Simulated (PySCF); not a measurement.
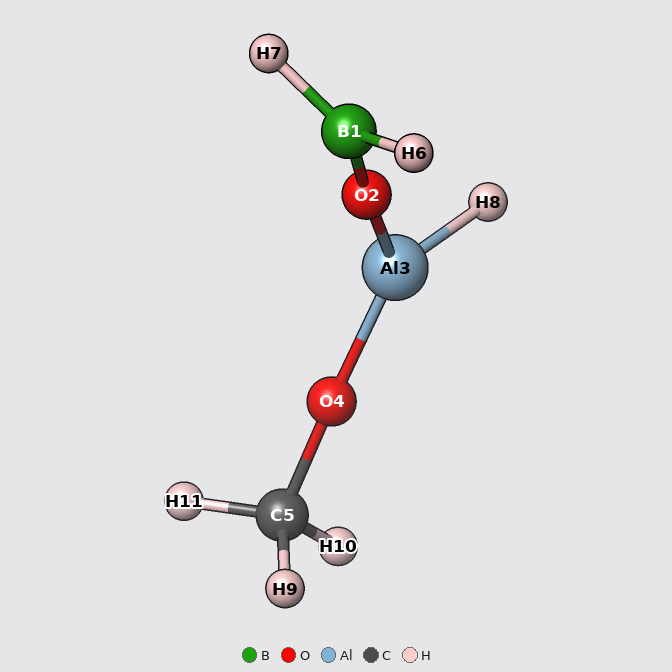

The geometry was computed by an optimisation with GFN2-xTB. No frequency run is at hand to confirm it as a minimum. Method: B3LYP/pcJ-1 indirect spin-spin coupling, non-relativistic, gas phase (PySCF 2.14.0). Isotopes: 27Al, 11B, 13C, 1H, 17O.

Give the spin–spin coupling constants of these pairs, with the number of bonds between them: B1/H7, B1/H6, B1/O2, B1/Al3, B1/H8.

```csv
pair,bonds apart,J (Hz)
"B1, H7",1,143.4
"B1, H6",1,143.3
"B1, O2",1,−18.2
"B1, Al3",2,12.5
"B1, H8",3,1.6
```

The geometry is semi-empirical. Around Al, B such bond lengths and angles can be off by a tenth of an ångström or more and by several degrees, and values that hang on the shape move with them.

The B3LYP/pcJ-1 indirect spin-spin coupling run behind this (11 atoms in its input) took 25 s (wall time) on one thread of Arm Neoverse V1, with a peak memory of 0.81 GiB. The host was shared with other jobs, which can slow a run.
